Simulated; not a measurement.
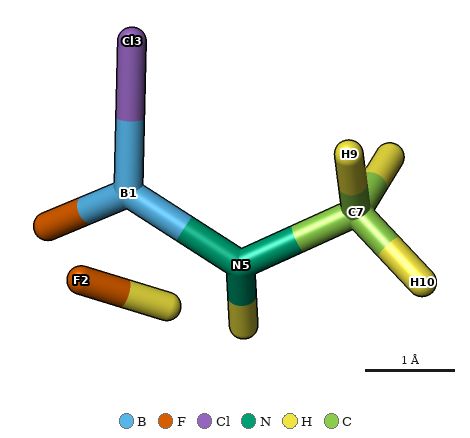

*The structure as given in the input (stick view, seen at a tilt; atoms are numbered from 1 in the order of the input).*

Bond lengths as drawn: B–Cl 1.79 Å, B–F 1.34 Å, B–N 1.51 Å, C–H 1.11 Å, C–N 1.47 Å, F–H 1.07 Å and H–N 1.03 Å.

**Run report: CH$_{5}$BClF$_{2}$N, molecular dynamics (part 1 of 5)**

The run: molecular dynamics of CH$_{5}$BClF$_{2}$N. Method and program: RKS PBE-D4/def2-SVP.

It belongs to a series of runs on one base structure; here: dynamics from the highest image of the converged band. Figures and captions count atoms from 1; the log counts them from 0 in places.

**Input file**
```yaml
crystal:
  periodic: [false, false, false]
  atoms:
    - { symbol: B, position_ang: [0.197711, -0.490928, -0.064215] }
    - { symbol: F, position_ang: [-0.567336, 0.528255, 1.31313] }
    - { symbol: Cl, position_ang: [1.659768, 0.393753, -0.581211] }
    - { symbol: F, position_ang: [-0.827565, -0.607898, -0.923837] }
    - { symbol: "N", position_ang: [0.325778, -1.57831, 0.969268] }
    - { symbol: H, position_ang: [-0.342481, -2.337667, 0.787701] }
    - { symbol: C, position_ang: [1.623182, -2.069545, 1.441697] }
    - { symbol: H, position_ang: [2.153595, -2.670463, 0.672459] }
    - { symbol: H, position_ang: [2.269765, -1.209794, 1.697521] }
    - { symbol: H, position_ang: [1.493877, -2.69107, 2.349712] }
    - { symbol: H, position_ang: [-0.301894, -0.453133, 1.639474] }
basis:
  gaussian: { orbitals: def2-SVP }
hamiltonian:
  xc: pbe
  dispersion: d4
md:
  timestep: 0.5
  n_steps: 200
  ensemble: nve
  temperature: 100.0
  initial_velocities: maxwell_boltzmann
  seed: 11012
```

Run on 4 threads of Arm Neoverse V1, 24 GiB of memory available, shared host.

Launch command:
```bash
dft run input.yaml --threads 4 --pin off --max-ram 5120MiB --backend cpu --events-out ev --progress --plain --runs-dir out
```

**What the program printed**
```
Engine: dft, aarch64-unknown-linux-gnu
Functional definition: PBE
  parameter kappa = 0.804
  parameter beta = 0.06672455060314922
  exchange = pbe_x(kappa = kappa, mu = beta*pi^2/3)
  correlation = pbe_c(beta = beta)
1265 factors; their error is unknown
mean field evaluation 1: about -21211.9948 eV, gradient 6.2e1 eV
mean field evaluation 2: about -21198.9517 eV, gradient 9.8e1 eV
mean field evaluation 4: about -21219.7190 eV, gradient 6.2e0 eV
mean field evaluation 8: about -21219.7828 eV, gradient 1.2e-1 eV
mean field evaluation 16: about -21219.7158 eV, gradient 5.4e-4 eV
mean field -21219.71581085 eV, -779.8101728087 hartree, gradient 5.1e-5 eV, S^2 0.000000; 0 other end points of the search recorded, 0 dependent functions left out
the calculation of the forces begins
reference -21219.71584313 eV, -779.8101739952 hartree; 29, 29 occupied and 84, 84 virtual orbitals, 1265 factors
md step     0: t =     0.00 fs  T =   100.0 K  F+E_penalty+E_count = -21219.94254718 eV  E_kin = 0.116334 eV  conserved = -21219.82621318 eV  (29 SCF iters)
these checks for a lower state are left out or cut short: starts, cluster_reference, orbital_swaps, neighbouring_geometries, increment
1265 factors; their error is unknown
mean field -21219.71359949 eV, -779.8100915426 hartree, gradient 2.2e-5 eV, S^2 0.000000; 0 other end points of the search recorded, 0 dependent functions left out
the calculation of the forces begins
reference -21219.71363180 eV, -779.8100927300 hartree; 29, 29 occupied and 84, 84 virtual orbitals, 1265 factors
md step     1: t =     0.50 fs  T =    98.2 K  F+E_penalty+E_count = -21219.94038046 eV  E_kin = 0.114197 eV  conserved = -21219.82618363 eV  (32 SCF iters)
[... from here on the SCF iterations and repeated set-up lines of each step are left out, up to the last step ...]
md step     2: t =     1.00 fs  T =    93.0 K  F+E_penalty+E_count = -21219.93432609 eV  E_kin = 0.108219 eV  conserved = -21219.82610754 eV  (32 SCF iters)
md step     3: t =     1.50 fs  T =    85.6 K  F+E_penalty+E_count = -21219.92557471 eV  E_kin = 0.099566 eV  conserved = -21219.82600837 eV  (32 SCF iters)
md step     4: t =     2.00 fs  T =    77.2 K  F+E_penalty+E_count = -21219.91568364 eV  E_kin = 0.089770 eV  conserved = -21219.82591404 eV  (31 SCF iters)
md step     5: t =     2.50 fs  T =    69.0 K  F+E_penalty+E_count = -21219.90613885 eV  E_kin = 0.080291 eV  conserved = -21219.82584802 eV  (32 SCF iters)
md step     6: t =     3.00 fs  T =    62.0 K  F+E_penalty+E_count = -21219.89798519 eV  E_kin = 0.072163 eV  conserved = -21219.82582255 eV  (32 SCF iters)
md step     7: t =     3.50 fs  T =    56.6 K  F+E_penalty+E_count = -21219.89163253 eV  E_kin = 0.065797 eV  conserved = -21219.82583529 eV  (31 SCF iters)
md step     8: t =     4.00 fs  T =    52.4 K  F+E_penalty+E_count = -21219.88688884 eV  E_kin = 0.061017 eV  conserved = -21219.82587180 eV  (33 SCF iters)
md step     9: t =     4.50 fs  T =    49.2 K  F+E_penalty+E_count = -21219.88319358 eV  E_kin = 0.057284 eV  conserved = -21219.82590961 eV  (33 SCF iters)
md step    10: t =     5.00 fs  T =    46.5 K  F+E_penalty+E_count = -21219.87996634 eV  E_kin = 0.054039 eV  conserved = -21219.82592773 eV  (33 SCF iters)
md step    11: t =     5.50 fs  T =    43.9 K  F+E_penalty+E_count = -21219.87693311 eV  E_kin = 0.051018 eV  conserved = -21219.82591513 eV  (32 SCF iters)
md step    12: t =     6.00 fs  T =    41.6 K  F+E_penalty+E_count = -21219.87429648 eV  E_kin = 0.048420 eV  conserved = -21219.82587627 eV  (32 SCF iters)
md step    13: t =     6.50 fs  T =    40.3 K  F+E_penalty+E_count = -21219.87266499 eV  E_kin = 0.046835 eV  conserved = -21219.82583033 eV  (32 SCF iters)
md step    14: t =     7.00 fs  T =    40.4 K  F+E_penalty+E_count = -21219.87275695 eV  E_kin = 0.046954 eV  conserved = -21219.82580289 eV  (32 SCF iters)
md step    15: t =     7.50 fs  T =    42.3 K  F+E_penalty+E_count = -21219.87500766 eV  E_kin = 0.049194 eV  conserved = -21219.82581319 eV  (31 SCF iters)
md step    16: t =     8.00 fs  T =    45.9 K  F+E_penalty+E_count = -21219.87927487 eV  E_kin = 0.053411 eV  conserved = -21219.82586362 eV  (32 SCF iters)
md step    17: t =     8.50 fs  T =    50.6 K  F+E_penalty+E_count = -21219.88480079 eV  E_kin = 0.058863 eV  conserved = -21219.82593789 eV  (31 SCF iters)
md step    18: t =     9.00 fs  T =    55.4 K  F+E_penalty+E_count = -21219.89045895 eV  E_kin = 0.064450 eV  conserved = -21219.82600888 eV  (30 SCF iters)
md step    19: t =     9.50 fs  T =    59.4 K  F+E_penalty+E_count = -21219.89516800 eV  E_kin = 0.069116 eV  conserved = -21219.82605174 eV  (32 SCF iters)
md step    20: t =    10.00 fs  T =    62.1 K  F+E_penalty+E_count = -21219.89827870 eV  E_kin = 0.072226 eV  conserved = -21219.82605300 eV  (32 SCF iters)
md step    21: t =    10.50 fs  T =    63.4 K  F+E_penalty+E_count = -21219.89977665 eV  E_kin = 0.073760 eV  conserved = -21219.82601655 eV  (32 SCF iters)
md step    22: t =    11.00 fs  T =    63.8 K  F+E_penalty+E_count = -21219.90022830 eV  E_kin = 0.074268 eV  conserved = -21219.82595988 eV  (32 SCF iters)
md step    23: t =    11.50 fs  T =    64.1 K  F+E_penalty+E_count = -21219.90051286 eV  E_kin = 0.074606 eV  conserved = -21219.82590714 eV  (31 SCF iters)
md step    24: t =    12.00 fs  T =    65.0 K  F+E_penalty+E_count = -21219.90144997 eV  E_kin = 0.075570 eV  conserved = -21219.82587988 eV  (32 SCF iters)
md step    25: t =    12.50 fs  T =    66.7 K  F+E_penalty+E_count = -21219.90346171 eV  E_kin = 0.077571 eV  conserved = -21219.82589027 eV  (32 SCF iters)
md step    26: t =    13.00 fs  T =    69.2 K  F+E_penalty+E_count = -21219.90638299 eV  E_kin = 0.080446 eV  conserved = -21219.82593682 eV  (31 SCF iters)
md step    27: t =    13.50 fs  T =    71.8 K  F+E_penalty+E_count = -21219.90948253 eV  E_kin = 0.083477 eV  conserved = -21219.82600550 eV  (32 SCF iters)
md step    28: t =    14.00 fs  T =    73.6 K  F+E_penalty+E_count = -21219.91168381 eV  E_kin = 0.085610 eV  conserved = -21219.82607337 eV  (32 SCF iters)
md step    29: t =    14.50 fs  T =    73.8 K  F+E_penalty+E_count = -21219.91191984 eV  E_kin = 0.085803 eV  conserved = -21219.82611660 eV  (32 SCF iters)
md step    30: t =    15.00 fs  T =    71.7 K  F+E_penalty+E_count = -21219.90950638 eV  E_kin = 0.083388 eV  conserved = -21219.82611815 eV  (32 SCF iters)
md step    31: t =    15.50 fs  T =    67.3 K  F+E_penalty+E_count = -21219.90440767 eV  E_kin = 0.078333 eV  conserved = -21219.82607463 eV  (31 SCF iters)
md step    32: t =    16.00 fs  T =    61.3 K  F+E_penalty+E_count = -21219.89728896 eV  E_kin = 0.071290 eV  conserved = -21219.82599895 eV  (31 SCF iters)
md step    33: t =    16.50 fs  T =    54.5 K  F+E_penalty+E_count = -21219.88932136 eV  E_kin = 0.063407 eV  conserved = -21219.82591426 eV  (31 SCF iters)
md step    34: t =    17.00 fs  T =    48.1 K  F+E_penalty+E_count = -21219.88181852 eV  E_kin = 0.055973 eV  conserved = -21219.82584549 eV  (31 SCF iters)
md step    35: t =    17.50 fs  T =    43.0 K  F+E_penalty+E_count = -21219.87585700 eV  E_kin = 0.050050 eV  conserved = -21219.82580722 eV  (31 SCF iters)
md step    36: t =    18.00 fs  T =    39.8 K  F+E_penalty+E_count = -21219.87204735 eV  E_kin = 0.046248 eV  conserved = -21219.82579955 eV  (32 SCF iters)
md step    37: t =    18.50 fs  T =    38.4 K  F+E_penalty+E_count = -21219.87052252 eV  E_kin = 0.044710 eV  conserved = -21219.82581270 eV  (30 SCF iters)
md step    38: t =    19.00 fs  T =    38.9 K  F+E_penalty+E_count = -21219.87108654 eV  E_kin = 0.045252 eV  conserved = -21219.82583429 eV  (33 SCF iters)
md step    39: t =    19.50 fs  T =    40.9 K  F+E_penalty+E_count = -21219.87340159 eV  E_kin = 0.047545 eV  conserved = -21219.82585681 eV  (32 SCF iters)
md step    40: t =    20.00 fs  T =    44.0 K  F+E_penalty+E_count = -21219.87710561 eV  E_kin = 0.051226 eV  conserved = -21219.82587977 eV  (32 SCF iters)
md step    41: t =    20.50 fs  T =    48.1 K  F+E_penalty+E_count = -21219.88182795 eV  E_kin = 0.055921 eV  conserved = -21219.82590685 eV  (31 SCF iters)
md step    42: t =    21.00 fs  T =    52.6 K  F+E_penalty+E_count = -21219.88713926 eV  E_kin = 0.061198 eV  conserved = -21219.82594167 eV  (32 SCF iters)
md step    43: t =    21.50 fs  T =    57.2 K  F+E_penalty+E_count = -21219.89249866 eV  E_kin = 0.066514 eV  conserved = -21219.82598455 eV  (32 SCF iters)
md step    44: t =    22.00 fs  T =    61.2 K  F+E_penalty+E_count = -21219.89725094 eV  E_kin = 0.071220 eV  conserved = -21219.82603081 eV  (32 SCF iters)
md step    45: t =    22.50 fs  T =    64.1 K  F+E_penalty+E_count = -21219.90069938 eV  E_kin = 0.074628 eV  conserved = -21219.82607133 eV  (32 SCF iters)
md step    46: t =    23.00 fs  T =    65.5 K  F+E_penalty+E_count = -21219.90224896 eV  E_kin = 0.076155 eV  conserved = -21219.82609430 eV  (32 SCF iters)
md step    47: t =    23.50 fs  T =    64.9 K  F+E_penalty+E_count = -21219.90158979 eV  E_kin = 0.075501 eV  conserved = -21219.82608851 eV  (32 SCF iters)
md step    48: t =    24.00 fs  T =    62.6 K  F+E_penalty+E_count = -21219.89886604 eV  E_kin = 0.072818 eV  conserved = -21219.82604829 eV  (31 SCF iters)
md step    49: t =    24.50 fs  T =    59.1 K  F+E_penalty+E_count = -21219.89475524 eV  E_kin = 0.068777 eV  conserved = -21219.82597851 eV  (32 SCF iters)
md step    50: t =    25.00 fs  T =    55.4 K  F+E_penalty+E_count = -21219.89038296 eV  E_kin = 0.064486 eV  conserved = -21219.82589711 eV  (32 SCF iters)
md step    51: t =    25.50 fs  T =    52.6 K  F+E_penalty+E_count = -21219.88703881 eV  E_kin = 0.061207 eV  conserved = -21219.82583141 eV  (32 SCF iters)
md step    52: t =    26.00 fs  T =    51.5 K  F+E_penalty+E_count = -21219.88575215 eV  E_kin = 0.059944 eV  conserved = -21219.82580797 eV  (32 SCF iters)
md step    53: t =    26.50 fs  T =    52.5 K  F+E_penalty+E_count = -21219.88688676 eV  E_kin = 0.061048 eV  conserved = -21219.82583891 eV  (32 SCF iters)
md step    54: t =    27.00 fs  T =    55.1 K  F+E_penalty+E_count = -21219.88995807 eV  E_kin = 0.064044 eV  conserved = -21219.82591415 eV  (32 SCF iters)
md step    55: t =    27.50 fs  T =    58.3 K  F+E_penalty+E_count = -21219.89379296 eV  E_kin = 0.067789 eV  conserved = -21219.82600389 eV  (32 SCF iters)
md step    56: t =    28.00 fs  T =    61.0 K  F+E_penalty+E_count = -21219.89698547 eV  E_kin = 0.070912 eV  conserved = -21219.82607298 eV  (29 SCF iters)
md step    57: t =    28.50 fs  T =    62.2 K  F+E_penalty+E_count = -21219.89843982 eV  E_kin = 0.072344 eV  conserved = -21219.82609628 eV  (32 SCF iters)
md step    58: t =    29.00 fs  T =    61.6 K  F+E_penalty+E_count = -21219.89776308 eV  E_kin = 0.071695 eV  conserved = -21219.82606834 eV  (32 SCF iters)
md step    59: t =    29.50 fs  T =    59.6 K  F+E_penalty+E_count = -21219.89536235 eV  E_kin = 0.069360 eV  conserved = -21219.82600199 eV  (32 SCF iters)
md step    60: t =    30.00 fs  T =    57.0 K  F+E_penalty+E_count = -21219.89225532 eV  E_kin = 0.066335 eV  conserved = -21219.82592054 eV  (32 SCF iters)
md step    61: t =    30.50 fs  T =    54.9 K  F+E_penalty+E_count = -21219.88970938 eV  E_kin = 0.063861 eV  conserved = -21219.82584798 eV  (32 SCF iters)
md step    62: t =    31.00 fs  T =    54.2 K  F+E_penalty+E_count = -21219.88885752 eV  E_kin = 0.063054 eV  conserved = -21219.82580374 eV  (32 SCF iters)
md step    63: t =    31.50 fs  T =    55.5 K  F+E_penalty+E_count = -21219.89039777 eV  E_kin = 0.064601 eV  conserved = -21219.82579672 eV  (32 SCF iters)
md step    64: t =    32.00 fs  T =    59.0 K  F+E_penalty+E_count = -21219.89444252 eV  E_kin = 0.068616 eV  conserved = -21219.82582654 eV  (32 SCF iters)
md step    65: t =    32.50 fs  T =    64.2 K  F+E_penalty+E_count = -21219.90052067 eV  E_kin = 0.074635 eV  conserved = -21219.82588550 eV  (32 SCF iters)
md step    66: t =    33.00 fs  T =    70.3 K  F+E_penalty+E_count = -21219.90770681 eV  E_kin = 0.081747 eV  conserved = -21219.82595964 eV  (32 SCF iters)
md step    67: t =    33.50 fs  T =    76.3 K  F+E_penalty+E_count = -21219.91483835 eV  E_kin = 0.088804 eV  conserved = -21219.82603453 eV  (32 SCF iters)
md step    68: t =    34.00 fs  T =    81.4 K  F+E_penalty+E_count = -21219.92075756 eV  E_kin = 0.094660 eV  conserved = -21219.82609708 eV  (32 SCF iters)
md step    69: t =    34.50 fs  T =    84.6 K  F+E_penalty+E_count = -21219.92452977 eV  E_kin = 0.098392 eV  conserved = -21219.82613736 eV  (32 SCF iters)
md step    70: t =    35.00 fs  T =    85.5 K  F+E_penalty+E_count = -21219.92560349 eV  E_kin = 0.099454 eV  conserved = -21219.82614931 eV  (32 SCF iters)
md step    71: t =    35.50 fs  T =    84.1 K  F+E_penalty+E_count = -21219.92390845 eV  E_kin = 0.097780 eV  conserved = -21219.82612837 eV  (31 SCF iters)
md step    72: t =    36.00 fs  T =    80.7 K  F+E_penalty+E_count = -21219.91991513 eV  E_kin = 0.093843 eV  conserved = -21219.82607191 eV  (31 SCF iters)
md step    73: t =    36.50 fs  T =    76.2 K  F+E_penalty+E_count = -21219.91464504 eV  E_kin = 0.088659 eV  conserved = -21219.82598566 eV  (31 SCF iters)
md step    74: t =    37.00 fs  T =    71.9 K  F+E_penalty+E_count = -21219.90954427 eV  E_kin = 0.083652 eV  conserved = -21219.82589212 eV  (31 SCF iters)
md step    75: t =    37.50 fs  T =    69.0 K  F+E_penalty+E_count = -21219.90611072 eV  E_kin = 0.080281 eV  conserved = -21219.82582935 eV  (30 SCF iters)
md step    76: t =    38.00 fs  T =    68.3 K  F+E_penalty+E_count = -21219.90531644 eV  E_kin = 0.079486 eV  conserved = -21219.82583058 eV  (31 SCF iters)
md step    77: t =    38.50 fs  T =    69.8 K  F+E_penalty+E_count = -21219.90712804 eV  E_kin = 0.081231 eV  conserved = -21219.82589723 eV  (31 SCF iters)
md step    78: t =    39.00 fs  T =    72.6 K  F+E_penalty+E_count = -21219.91050406 eV  E_kin = 0.084512 eV  conserved = -21219.82599249 eV  (31 SCF iters)
md step    79: t =    39.50 fs  T =    75.5 K  F+E_penalty+E_count = -21219.91395301 eV  E_kin = 0.087888 eV  conserved = -21219.82606471 eV  (31 SCF iters)
md step    80: t =    40.00 fs  T =    77.6 K  F+E_penalty+E_count = -21219.91631167 eV  E_kin = 0.090231 eV  conserved = -21219.82608026 eV  (31 SCF iters)
md step    81: t =    40.50 fs  T =    78.4 K  F+E_penalty+E_count = -21219.91726565 eV  E_kin = 0.091227 eV  conserved = -21219.82603897 eV  (32 SCF iters)
md step    82: t =    41.00 fs  T =    78.6 K  F+E_penalty+E_count = -21219.91737582 eV  E_kin = 0.091410 eV  conserved = -21219.82596599 eV  (32 SCF iters)
md step    83: t =    41.50 fs  T =    78.9 K  F+E_penalty+E_count = -21219.91771486 eV  E_kin = 0.091822 eV  conserved = -21219.82589302 eV  (31 SCF iters)
md step    84: t =    42.00 fs  T =    80.4 K  F+E_penalty+E_count = -21219.91938659 eV  E_kin = 0.093543 eV  conserved = -21219.82584337 eV  (32 SCF iters)
md step    85: t =    42.50 fs  T =    83.7 K  F+E_penalty+E_count = -21219.92315922 eV  E_kin = 0.097333 eV  conserved = -21219.82582625 eV  (32 SCF iters)
md step    86: t =    43.00 fs  T =    88.9 K  F+E_penalty+E_count = -21219.92930793 eV  E_kin = 0.103469 eV  conserved = -21219.82583930 eV  (32 SCF iters)
md step    87: t =    43.50 fs  T =    96.1 K  F+E_penalty+E_count = -21219.93763613 eV  E_kin = 0.111761 eV  conserved = -21219.82587540 eV  (32 SCF iters)
md step    88: t =    44.00 fs  T =   104.6 K  F+E_penalty+E_count = -21219.94757693 eV  E_kin = 0.121648 eV  conserved = -21219.82592920 eV  (31 SCF iters)
md step    89: t =    44.50 fs  T =   113.7 K  F+E_penalty+E_count = -21219.95827861 eV  E_kin = 0.132279 eV  conserved = -21219.82599919 eV  (32 SCF iters)
md step    90: t =    45.00 fs  T =   122.5 K  F+E_penalty+E_count = -21219.96864518 eV  E_kin = 0.142562 eV  conserved = -21219.82608272 eV  (32 SCF iters)
md step    91: t =    45.50 fs  T =   130.0 K  F+E_penalty+E_count = -21219.97740557 eV  E_kin = 0.151240 eV  conserved = -21219.82616575 eV  (31 SCF iters)
md step    92: t =    46.00 fs  T =   135.1 K  F+E_penalty+E_count = -21219.98334944 eV  E_kin = 0.157131 eV  conserved = -21219.82621806 eV  (30 SCF iters)
md step    93: t =    46.50 fs  T =   137.2 K  F+E_penalty+E_count = -21219.98578889 eV  E_kin = 0.159585 eV  conserved = -21219.82620394 eV  (30 SCF iters)
md step    94: t =    47.00 fs  T =   136.6 K  F+E_penalty+E_count = -21219.98507089 eV  E_kin = 0.158961 eV  conserved = -21219.82611016 eV  (31 SCF iters)
md step    95: t =    47.50 fs  T =   134.7 K  F+E_penalty+E_count = -21219.98272859 eV  E_kin = 0.156757 eV  conserved = -21219.82597170 eV  (29 SCF iters)
md step    96: t =    48.00 fs  T =   133.3 K  F+E_penalty+E_count = -21219.98092109 eV  E_kin = 0.155058 eV  conserved = -21219.82586290 eV  (32 SCF iters)
md step    97: t =    48.50 fs  T =   133.6 K  F+E_penalty+E_count = -21219.98131541 eV  E_kin = 0.155466 eV  conserved = -21219.82584891 eV  (30 SCF iters)
md step    98: t =    49.00 fs  T =   136.0 K  F+E_penalty+E_count = -21219.98413361 eV  E_kin = 0.158200 eV  conserved = -21219.82593332 eV  (31 SCF iters)
md step    99: t =    49.50 fs  T =   139.3 K  F+E_penalty+E_count = -21219.98809939 eV  E_kin = 0.162043 eV  conserved = -21219.82605681 eV  (32 SCF iters)
md step   100: t =    50.00 fs  T =   142.0 K  F+E_penalty+E_count = -21219.99131139 eV  E_kin = 0.165167 eV  conserved = -21219.82614473 eV  (31 SCF iters)
md step   101: t =    50.50 fs  T =   142.9 K  F+E_penalty+E_count = -21219.99236279 eV  E_kin = 0.166206 eV  conserved = -21219.82615682 eV  (31 SCF iters)
md step   102: t =    51.00 fs  T =   141.7 K  F+E_penalty+E_count = -21219.99098123 eV  E_kin = 0.164882 eV  conserved = -21219.82609913 eV  (31 SCF iters)
md step   103: t =    51.50 fs  T =   139.2 K  F+E_penalty+E_count = -21219.98797974 eV  E_kin = 0.161975 eV  conserved = -21219.82600501 eV  (31 SCF iters)
md step   104: t =    52.00 fs  T =   136.6 K  F+E_penalty+E_count = -21219.98477973 eV  E_kin = 0.158871 eV  conserved = -21219.82590868 eV  (31 SCF iters)
md step   105: t =    52.50 fs  T =   135.0 K  F+E_penalty+E_count = -21219.98288477 eV  E_kin = 0.157053 eV  conserved = -21219.82583209 eV  (31 SCF iters)
md step   106: t =    53.00 fs  T =   135.6 K  F+E_penalty+E_count = -21219.98351949 eV  E_kin = 0.157734 eV  conserved = -21219.82578508 eV  (31 SCF iters)
md step   107: t =    53.50 fs  T =   139.0 K  F+E_penalty+E_count = -21219.98744585 eV  E_kin = 0.161673 eV  conserved = -21219.82577323 eV  (31 SCF iters)
md step   108: t =    54.00 fs  T =   145.3 K  F+E_penalty+E_count = -21219.99485472 eV  E_kin = 0.169051 eV  conserved = -21219.82580371 eV  (30 SCF iters)
md step   109: t =    54.50 fs  T =   154.2 K  F+E_penalty+E_count = -21220.00525022 eV  E_kin = 0.179366 eV  conserved = -21219.82588403 eV  (31 SCF iters)
md step   110: t =    55.00 fs  T =   164.5 K  F+E_penalty+E_count = -21220.01735466 eV  E_kin = 0.191343 eV  conserved = -21219.82601126 eV  (31 SCF iters)
md step   111: t =    55.50 fs  T =   174.5 K  F+E_penalty+E_count = -21220.02919144 eV  E_kin = 0.203033 eV  conserved = -21219.82615875 eV  (30 SCF iters)
md step   112: t =    56.00 fs  T =   182.5 K  F+E_penalty+E_count = -21220.03852987 eV  E_kin = 0.212257 eV  conserved = -21219.82627332 eV  (31 SCF iters)
md step   113: t =    56.50 fs  T =   186.9 K  F+E_penalty+E_count = -21220.04371250 eV  E_kin = 0.217419 eV  conserved = -21219.82629335 eV  (30 SCF iters)
```

Run time: the PBE-D4/def2-SVP dynamics run behind this (11 atoms in its input) took 4 min of wall time on 4 threads of Arm Neoverse V1. The machine was shared, and the program was a development build.
